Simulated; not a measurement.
# How bonds meet in SiO₂ glass

A SiO₂ glass at 2.28 g/cm³. 96 atoms were melted at 5000 K with the pair potential of Pedone and co-workers (2006) and cooled to 300 K at 50 K/ps. After that cell and atoms were relaxed with PBE, which took the density from 2.20 to 2.28 g/cm³.

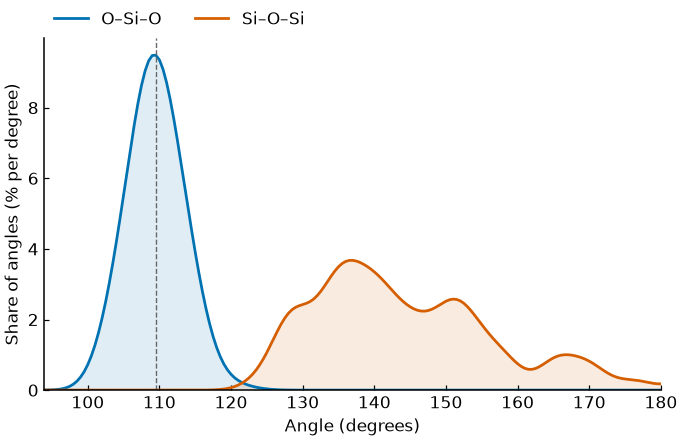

The O–Si–O angles average 109.5° with a standard deviation of 3.4°; every Si atom has four neighbours, and a regular tetrahedron has 109.5° (dashed). The Si–O–Si angles average 144.1° with a standard deviation of 12.2°. So the units are much alike, while the way they join varies: that is where the disorder of the network sits. The curves are smoothed by 2.5°.

Unless a measurement is named, the values are calculated.

Cost of the run (cell relaxation, PBE, SiO2, 96 atoms, k-mesh 1×1×1, cutoff 420 eV): 2 min of wall time on 4 threads of Arm Neoverse V2, shared host.
